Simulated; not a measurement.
**Molecular dynamics of C₂H₁₀F₂Si (part 2 of 2)**

The same run, continued: C₂H₁₀F₂Si; RKS PBE0-D4/def2-SVP.

Geometry of the input (Å):
```
Si -0.3492  0.3118  -0.3436
H  -0.1280  0.4576  1.3341
C  -1.7614  -0.8071  0.2201
C  0.9414  -0.7958  -1.0951
H  -1.0609  1.3053  -1.1821
H  1.5236  1.7403  0.7120
F  0.9696  1.7943  -0.2741
H  0.6803  0.7945  1.6172
F  1.7552  1.4170  1.7785
H  -2.5169  -0.2532  0.7835
H  -2.2513  -1.2173  -0.6704
H  -1.4160  -1.6400  0.8379
H  0.4567  -1.6085  -1.6419
H  1.6043  -0.2511  -1.7667
H  1.5529  -1.2478  -0.3093
```

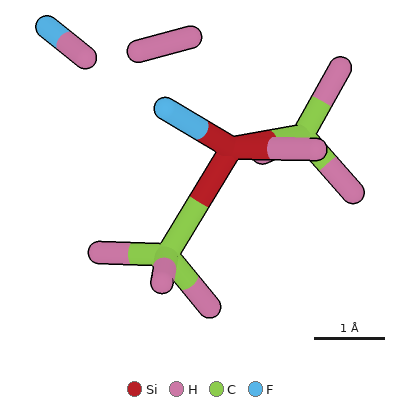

**Figure 1.** The geometry at step 43 of the log (stick view, seen at a tilt).

Trajectory as extended XYZ (Å, eV, eV/Å), 14 of the 81 frames kept, from step=0 to step=80:
```
15
Properties=species:S:1:pos:R:3:forces:R:3 step=0 time_fs=0.0 energy=-15528.52059 temperature=653.3
Si   -0.3492    0.3118   -0.3436    0.0915   0.1787   0.0840
H    -0.1280    0.4576    1.3341   -0.1343  -0.0341  -0.0275
C    -1.7614   -0.8071    0.2201    0.1230   0.0610  -0.0420
C     0.9414   -0.7958   -1.0951   -0.1122   0.0646   0.0458
H    -1.0609    1.3053   -1.1821   -0.0913   0.0819  -0.1054
H     1.5236    1.7403    0.7120    0.0222   0.0157   0.0654
F     0.9696    1.7943   -0.2741   -0.0127  -0.0638   0.0531
H     0.6803    0.7945    1.6172    0.2834   0.1683   0.0495
F     1.7552    1.4170    1.7785   -0.1469  -0.1164  -0.1126
H    -2.5169   -0.2532    0.7835   -0.2101   0.1422   0.1470
H    -2.2513   -1.2173   -0.6704   -0.1325  -0.1056  -0.2217
H    -1.4160   -1.6400    0.8379    0.0852  -0.2290   0.1657
H     0.4567   -1.6085   -1.6419   -0.1086  -0.2131  -0.1347
H     1.6043   -0.2511   -1.7667    0.1821   0.1605  -0.1752
H     1.5529   -1.2478   -0.3093    0.1611  -0.1107   0.2085
15
Properties=species:S:1:pos:R:3:forces:R:3 step=6 time_fs=3.0 energy=-15528.06523 temperature=386.5
Si   -0.3479    0.3378   -0.3329    1.3619  -1.0666  -0.1572
H    -0.1680    0.3418    1.3140    1.1632   0.7524   0.5724
C    -1.7712   -0.8073    0.2054    1.0883   0.6104   1.1963
C     0.9504   -0.7916   -1.1157    0.0803  -1.3736   0.7774
H    -1.0093    1.2084   -1.2391   -0.8248   1.0243  -0.8245
H     1.5381    1.6745    0.8396    0.1780   0.8804  -1.5398
F     0.9601    1.7820   -0.2861   -0.2510  -0.3949   0.7544
H     0.7108    0.7824    1.5603   -1.2833  -0.8441   0.2292
F     1.7557    1.4035    1.7983    0.0158  -0.3822   0.6758
H    -2.4790   -0.2803    0.8175   -0.8709   0.8710   0.3048
H    -2.2944   -1.1929   -0.6319   -0.6626  -0.7386  -1.2162
H    -1.4635   -1.5795    0.9109    0.3871  -0.6695  -0.1830
H     0.3799   -1.6203   -1.6388    0.6154   0.6163   0.4163
H     1.5852   -0.2698   -1.8591   -0.0858  -0.1418   0.3870
H     1.6030   -1.3042   -0.2940   -0.9117   0.8565  -1.3931
15
Properties=species:S:1:pos:R:3:forces:R:3 step=12 time_fs=6.0 energy=-15528.08243 temperature=455.0
Si   -0.3364    0.3582   -0.3262    0.6921  -0.4893  -1.9572
H    -0.1352    0.2976    1.3441    0.4352   0.3868   0.2987
C    -1.7769   -0.8070    0.1956   -1.1739   0.5120   1.8191
C     0.9530   -0.7922   -1.1259    0.6530   1.1579  -0.0131
H    -1.0464    1.2072   -1.3475    0.0186   0.0891   0.3376
H     1.5557    1.6446    0.8587    0.4252   0.7315  -0.4674
F     0.9565    1.7702   -0.2851   -0.6834  -0.5243   0.6526
H     0.6422    0.7235    1.4751   -0.9106  -0.6689   0.5650
F     1.7510    1.3955    1.8264    0.1631  -0.0756  -0.0654
H    -2.5148   -0.2643    0.8879    0.4989  -0.0807  -1.1461
H    -2.3909   -1.2145   -0.6683    0.8167   0.2206   0.8047
H    -1.4822   -1.5650    0.9733    0.1722  -0.1621  -1.0878
H     0.3715   -1.5725   -1.5928   -0.2753  -0.6245  -0.5449
H     1.5462   -0.2055   -1.9268   -0.6730  -0.9858   1.3238
H     1.6103   -1.3053   -0.3765   -0.1588   0.5133  -0.5195
15
Properties=species:S:1:pos:R:3:forces:R:3 step=18 time_fs=9.0 energy=-15527.83505 temperature=510.1
Si   -0.3186    0.3753   -0.3208   -0.1030  -0.0206  -3.3093
H    -0.1245    0.2839    1.4153   -3.1194  -1.6597   0.0901
C    -1.7710   -0.7928    0.1906   -1.5931   1.4231   1.6459
C     0.9642   -0.7719   -1.1152   -2.2132   0.8018  -1.2535
H    -1.1015    1.2064   -1.4472    0.7631  -0.4766   1.2282
H     1.6210    1.6151    0.8358    0.2829   0.1702   1.6045
F     0.9504    1.7522   -0.2661   -1.0998  -0.5309   0.2501
H     0.5007    0.6325    1.4163    2.6863   1.4894   0.6334
F     1.7491    1.3971    1.8506    0.4686   0.3147  -1.3105
H    -2.5414   -0.2395    0.8569    0.7966  -0.1957  -1.1317
H    -2.4015   -1.1684   -0.6793    1.0534   0.1375   0.7944
H    -1.4932   -1.5301    0.9644    0.2770  -0.6451  -0.6739
H     0.3421   -1.5768   -1.5592    0.2399   0.2068  -0.2391
H     1.4876   -0.1965   -1.9050    0.0397  -0.3810   0.3421
H     1.6044   -1.2787   -0.4593    1.5209  -0.6340   1.3295
15
Properties=species:S:1:pos:R:3:forces:R:3 step=25 time_fs=12.5 energy=-15528.12291 temperature=571.6
Si   -0.2902    0.3882   -0.3277   -0.5491  -0.3533  -2.0105
H    -0.3320    0.1801    1.5205    1.8482   1.0766  -0.5663
C    -1.7671   -0.7579    0.1951    0.6629   0.6976   1.5795
C     0.9668   -0.7571   -1.1045   -0.2869  -1.5490   2.2962
H    -1.0937    1.1571   -1.3827    0.4735   0.0880   0.4698
H     1.6983    1.5403    0.8760    0.1095   0.4818   0.9856
F     0.9371    1.7208   -0.2421   -1.1058  -0.3264  -0.0054
H     0.4565    0.5932    1.3897   -1.6282  -0.8224   1.3564
F     1.7613    1.4105    1.8551    0.6093  -0.1446  -0.3960
H    -2.5576   -0.2437    0.7480   -0.1019   0.5751   0.3945
H    -2.3292   -1.0733   -0.6599   -0.0711  -0.7506  -1.1525
H    -1.4713   -1.5790    0.8833   -0.0293  -0.1031  -0.5395
H     0.3351   -1.5428   -1.5274    0.1798  -0.3623  -0.3825
H     1.4737   -0.2107   -1.8485    0.9025   0.7522  -1.3011
H     1.7345   -1.2625   -0.4168   -1.0136   0.7404  -0.7284
15
Properties=species:S:1:pos:R:3:forces:R:3 step=31 time_fs=15.5 energy=-15528.22084 temperature=588.7
Si   -0.2622    0.3914   -0.3385   -0.9046  -0.1951  -1.3344
H    -0.4468    0.1456    1.6017    2.0264   0.8505  -0.5210
C    -1.7667   -0.7317    0.2090    0.7062  -0.9709  -0.5993
C     0.9703   -0.7426   -1.0844    1.5412  -0.5793  -0.1737
H    -1.1092    1.1313   -1.3021    0.1637   0.5723  -0.2725
H     1.7013    1.5356    0.9404   -0.0295   0.6919  -1.5791
F     0.9348    1.7061   -0.2373   -1.4106  -0.4036   0.0198
H     0.3477    0.4666    1.4568   -1.4454  -0.4285   1.2900
F     1.7735    1.4218    1.8476    0.8563  -0.4767   2.5394
H    -2.5627   -0.1836    0.6963   -0.3473   0.3988   0.7333
H    -2.2953   -1.0797   -0.7333    0.7922   0.0594   0.6266
H    -1.4327   -1.6237    0.8340   -0.5643   0.7975  -0.5706
H     0.3758   -1.5227   -1.5594    0.0315  -0.5248  -0.2290
H     1.5348   -0.1901   -1.8870   -0.4181  -0.3657   0.6328
H     1.7531   -1.2327   -0.4144   -0.9976   0.5741  -0.5625
15
Properties=species:S:1:pos:R:3:forces:R:3 step=37 time_fs=18.5 energy=-15528.20789 temperature=398.4
Si   -0.2408    0.3825   -0.3491   -1.2099  -0.0003  -0.8398
H    -0.4719    0.1793    1.6600   -3.1723  -0.6467   0.3966
C    -1.7547   -0.7258    0.2117   -0.0421   0.2622  -0.5923
C     0.9796   -0.7281   -1.0592   -0.0521  -1.3152  -3.2807
H    -1.0882    1.1266   -1.2528   -0.1927   0.8953  -0.8156
H     1.6993    1.6218    0.9278    0.0141   0.1702   0.3983
F     0.9357    1.6967   -0.2291   -1.4701  -0.3699   0.0825
H     0.2003    0.3121    1.6027    3.8887   1.1419   0.4622
F     1.7967    1.4234    1.8522    0.6680  -0.1884   0.7268
H    -2.5597   -0.1370    0.7307    0.5737  -0.5291  -0.0813
H    -2.2206   -1.0934   -0.7499    0.4013   0.3967   0.5593
H    -1.4327   -1.6287    0.7601   -0.2477   0.1879   0.3047
H     0.3997   -1.5583   -1.6159    0.8127   0.8964   0.8480
H     1.5536   -0.1805   -1.8843   -0.5662  -0.5143   1.0953
H     1.6973   -1.1970   -0.4159    0.5946  -0.3866   0.7360
15
Properties=species:S:1:pos:R:3:forces:R:3 step=43 time_fs=21.5 energy=-15528.42755 temperature=510.0
Si   -0.2245    0.3856   -0.3610   -1.5446  -0.0480  -0.6481
H    -0.5753    0.1912    1.7646    2.0301   0.1540   0.0499
C    -1.7494   -0.7244    0.1994    0.7084   1.1331  -0.3047
C     0.9934   -0.7190   -1.0753   -1.2248  -2.4577  -0.9345
H    -1.0367    1.1588   -1.2912   -0.1979   0.6066  -0.6430
H     1.6580    1.7507    0.9607    0.1233  -0.3427   0.9457
F     0.9267    1.6924   -0.2237   -1.1990  -0.0778   0.2270
H     0.2674    0.2628    1.7478   -1.4015   0.3072   0.5522
F     1.8137    1.4243    1.8558    0.4999   0.1709   0.1005
H    -2.5245   -0.1483    0.7419    0.1214  -0.3408  -0.0388
H    -2.1574   -1.0869   -0.7456   -0.3227   0.2720  -0.5406
H    -1.4510   -1.6341    0.6901    0.2245  -0.5346   0.9828
H     0.4463   -1.5725   -1.5870    0.4746   0.6753   0.4838
H     1.4910   -0.1813   -1.8395    0.9641   0.7561  -0.9986
H     1.7043   -1.1726   -0.4168    0.7441  -0.2736   0.7664
15
Properties=species:S:1:pos:R:3:forces:R:3 step=49 time_fs=24.5 energy=-15528.71768 temperature=875.3
Si   -0.2217    0.3865   -0.3817   -1.5590   0.9918  -1.7024
H    -0.5116    0.2103    1.9394    0.1771  -0.1075   0.1302
C    -1.7378   -0.7260    0.1855    2.0080   0.2408   0.1285
C     0.9931   -0.7200   -1.1073    1.9532  -0.3298   2.2889
H    -1.0144    1.2338   -1.3775    0.2059  -0.3015   0.2198
H     1.6338    1.8434    1.0750   -0.1932   0.2034  -0.7614
F     0.9144    1.6903   -0.2107   -1.2271  -0.2355   0.4966
H     0.2529    0.2656    1.9687    0.0035   0.2863   0.2588
F     1.8243    1.4281    1.8771    0.8411  -0.3659   1.6395
H    -2.4469   -0.1588    0.7543   -0.8844   0.3364   0.4708
H    -2.1422   -1.0250   -0.7801   -0.3093   0.1134  -0.4498
H    -1.4406   -1.6485    0.7077    0.0123   0.1492   0.2259
H     0.4939   -1.5578   -1.4755   -0.8498  -1.8397  -1.1953
H     1.5314   -0.1518   -1.8340    0.6329   0.2620  -0.9164
H     1.7396   -1.1150   -0.3320   -0.8111   0.5967  -0.8336
15
Properties=species:S:1:pos:R:3:forces:R:3 step=55 time_fs=27.5 energy=-15528.79879 temperature=894.4
Si   -0.2211    0.3833   -0.4119   -1.6465   1.8930  -2.1330
H    -0.4262    0.1871    2.1201   -0.8411  -0.3145   0.0491
C    -1.7208   -0.7300    0.1803    1.6456  -0.2811   1.1674
C     1.0003   -0.7219   -1.1152    1.2606  -0.4161  -0.4832
H    -1.0095    1.2734   -1.4482    0.3747  -0.7684   0.6749
H     1.6232    1.9739    1.1662   -0.0061  -0.5723   0.1435
F     0.8973    1.6944   -0.1968   -1.2242  -0.4160   0.6536
H     0.3001    0.3047    2.2126    0.7278   0.3023   0.1712
F     1.8431    1.4409    1.9119    0.5960   0.3810   0.4808
H    -2.4368   -0.1766    0.8015   -0.2671  -0.0544  -0.1602
H    -2.1290   -0.9508   -0.8315   -0.0198  -0.0605   0.4588
H    -1.4003   -1.6819    0.7581   -0.4794   1.3275  -0.9944
H     0.4812   -1.6585   -1.4194    0.6407   0.3979  -0.5354
H     1.6310   -0.1060   -1.8546   -0.9109  -1.3765   0.6433
H     1.6592   -0.9950   -0.2700    0.1497  -0.0419  -0.1365
15
Properties=species:S:1:pos:R:3:forces:R:3 step=62 time_fs=31.0 energy=-15528.82535 temperature=716.0
Si   -0.2240    0.3859   -0.4440   -0.3978   1.2631  -1.1311
H    -0.3840    0.1457    2.2999    1.5223   0.2444   0.6152
C    -1.7156   -0.7248    0.1836    2.0253   0.7689   1.8095
C     1.0161   -0.7208   -1.1390   -0.6122  -0.7841  -0.3475
H    -0.9054    1.2172   -1.4285   -0.7665   0.2166  -0.5302
H     1.6562    2.0594    1.2873   -0.3733   0.1925  -0.9159
F     0.8779    1.7092   -0.1814   -1.1866  -0.7506   0.8026
H     0.3929    0.3534    2.5019   -1.7814  -0.3621  -0.4934
F     1.8666    1.4650    1.9519    0.8976  -0.3585   1.3121
H    -2.4231   -0.1662    0.8133   -0.1692  -0.1305  -0.1310
H    -2.1040   -0.8636   -0.8139   -0.5085  -0.4668  -0.5874
H    -1.3873   -1.6662    0.7176   -0.4005   0.7638  -0.6717
H     0.5256   -1.7030   -1.3688    0.8325   0.6343  -0.5229
H     1.6566   -0.1606   -1.8416   -0.2777  -0.6741  -0.2845
H     1.5888   -0.8596   -0.2513    1.1962  -0.5569   1.0761
15
Properties=species:S:1:pos:R:3:forces:R:3 step=68 time_fs=34.0 energy=-15528.91211 temperature=671.8
Si   -0.2195    0.3931   -0.4661   -0.1168   0.7886  -0.9186
H    -0.2589    0.1181    2.4225   -0.6991  -0.4051  -0.0186
C    -1.7018   -0.7178    0.1965    0.5194   2.9957  -0.3698
C     1.0303   -0.7157   -1.1558   -0.9141  -1.9712   3.2394
H    -0.8705    1.1470   -1.4896   -1.0710   0.6770  -0.8770
H     1.6936    2.0911    1.2919   -0.1112  -0.6446   0.0633
F     0.8628    1.7273   -0.1746   -1.2671  -0.9598   0.7276
H     0.3773    0.3763    2.7112    0.3969   0.2272   0.1140
F     1.8850    1.4871    1.9833    0.5429   0.4964   0.2068
H    -2.4255   -0.2152    0.8596    0.0164   0.0896  -0.1963
H    -2.1503   -0.8039   -0.8200    0.0617  -0.4125   0.4774
H    -1.4175   -1.6158    0.6668    0.5415  -1.6548   0.4432
H     0.6514   -1.7252   -1.3948    0.2985   0.2227  -0.1056
H     1.6383   -0.2729   -1.8610    1.5471   1.0257  -1.9407
H     1.5953   -0.7685   -0.1758    0.2550  -0.4748  -0.8452
15
Properties=species:S:1:pos:R:3:forces:R:3 step=74 time_fs=37.0 energy=-15529.07974 temperature=770.5
Si   -0.2173    0.3956   -0.4897   -0.8605   1.2599  -1.7913
H    -0.1766    0.0508    2.4878    0.3645   0.1726   0.6416
C    -1.6961   -0.6996    0.2005    0.6654   1.5638  -0.0431
C     1.0381   -0.7211   -1.1441    1.9878  -0.4262  -0.5020
H    -0.9023    1.1117   -1.5909   -0.4455   0.2099  -0.0382
H     1.6876    2.0362    1.2937   -0.4296   0.3454  -1.0548
F     0.8338    1.7381   -0.1687   -1.2969  -1.1030   0.6926
H     0.3871    0.3951    2.9121   -0.6432  -0.3645  -0.5712
F     1.9095    1.5177    2.0098    0.7809  -0.4266   1.2167
H    -2.3985   -0.2714    0.9226   -0.1021   0.4781  -0.0104
H    -2.2249   -0.7428   -0.7936    0.3806  -0.4868   0.7446
H    -1.4065   -1.6434    0.6572    0.2789  -0.5399  -0.3574
H     0.7758   -1.7391   -1.4630   -0.2559  -0.0654   0.4645
H     1.7244   -0.3401   -1.9826   -0.9056   0.0072   1.3328
H     1.6039   -0.7291   -0.1711    0.4814  -0.6246  -0.7244
15
Properties=species:S:1:pos:R:3:forces:R:3 step=80 time_fs=40.0 energy=-15529.12467 temperature=752.9
Si   -0.2199    0.4036   -0.5128   -1.6322   1.2257  -2.4611
H    -0.1047    0.0058    2.6087    0.0892   0.0515   0.4538
C    -1.6851   -0.6754    0.2043    0.0567   0.8624   2.4095
C     1.0481   -0.7213   -1.1290    1.5146  -0.8401  -2.7374
H    -0.9718    1.0669   -1.6993    0.3196  -0.1355   0.8270
H     1.6588    1.9451    1.2411   -0.1124  -0.1696  -0.0675
F     0.7940    1.7423   -0.1528   -1.2015  -0.9685   0.5753
H     0.3911    0.3751    3.0733   -0.3136  -0.2193  -0.4099
F     1.9338    1.5501    2.0383    0.3834   0.1340   0.1879
H    -2.4159   -0.2905    1.0240    1.2585  -0.2072  -1.2997
H    -2.2563   -0.6886   -0.7295   -0.1116  -0.4080  -0.1904
H    -1.3795   -1.6940    0.5743   -0.0488   0.7160  -0.5907
H     0.8584   -1.7499   -1.5072   -0.5585   0.2461   0.8287
H     1.7286   -0.3757   -2.0049   -1.0150   0.3006   1.5949
H     1.6275   -0.7407   -0.2308    1.3715  -0.5881   0.8794
```

Results in brief:

- outcome: finished
- mean temperature over the second half: 728 K
- trajectory: 80 steps, 40 fs
- ensemble: nvt_langevin
- temperature in the input: 700 K
- time step: 0.5 fs
- potential energy (last step): −15529.1247 eV
- mean-field energy (last step): −15528.9147 eV
- dispersion energy (last step): −0.2100 eV
- SCF solution under orbital rotations (last step): stable
- largest force (length of the vector) (last step): 3.239 eV/Å
- dipole moment (last step): 2.85 D
- hardware: 8 threads of Arm Neoverse N1, 23 GiB of memory available, shared host
- wall time: 2.6 min (CPU time 18 min)
- peak memory: 0.7 GiB

Remarks:

So short a trajectory is not equilibrated. The logged temperature at the start can lie below the typed one, since it is counted over all degrees of freedom.
